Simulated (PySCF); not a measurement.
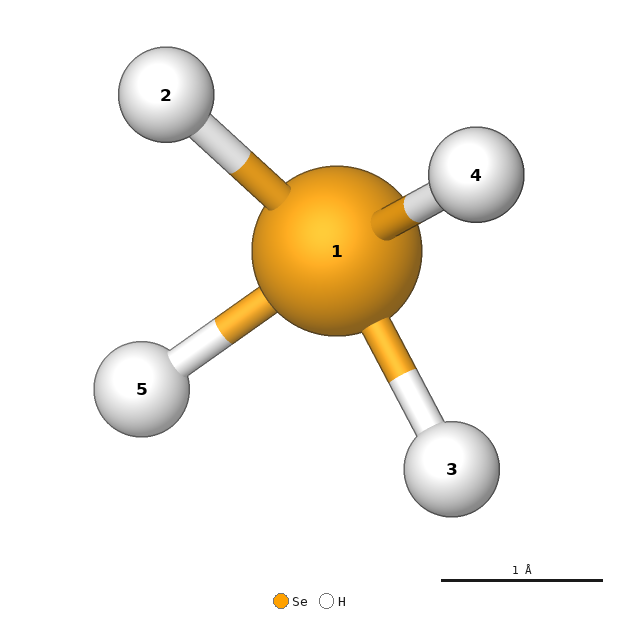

Numbered structure. Computed geometry: PBE0/def2-TZVP optimisation.

Give these bond angles: H2–Se1–H3.

| angle | degrees |
| --- | --- |
| H2–Se1–H3 | 145.2 |

Timing: the calculation behind this (5 atoms in its input) took 7.5 s of wall time on 4 threads (processor not recorded).
